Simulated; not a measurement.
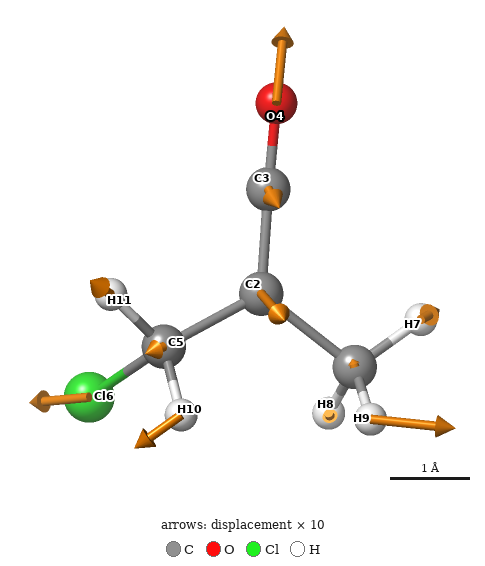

This is a relaxation of C₄H₅ClO. The starting structure is drawn; orange arrows show the displacements, magnified 10 times. The two geometries are superimposed by the best rigid fit.

The picture is a ball-and-stick view, seen at a tilt.

The run prepares the start of a later molecular dynamics calculation, from a guessed geometry.

Theory: RKS r2SCAN/STO-3G. Set-up: no spin polarisation; force threshold 0.02 eV/Å; at most 40 steps.

> What did the optimiser do to the structure, and how much energy did it gain?

The energy falls by 1.209 eV in 6 geometry steps. Largest force component: 14 eV/Å at the start, 0.014 eV/Å at the end. The largest move after the best rigid fit is that of the O atom, 0.12 Å. Largest moves by element: O 0.12 Å, H 0.11 Å, C 0.10 Å, Cl 0.10 Å. Some distances before and after: C–O 1.101 → 1.219 Å, C–Cl 1.798 → 1.888 Å, C–H 1.050 → 1.103 Å, C–H 1.067 → 1.099 Å. Among the angles between lasting bonds that change: H–C–H 113.1° → 108.6°, C–C–H 106.7° → 109.9°, C–C–C 116.5° → 119.1°. The run took 22 s on 1 thread of Arm Neoverse V1, on a shared host, peak memory 0.12 GiB.

Limits of the set-up: STO-3G is a minimal basis, so the numbers are rough.
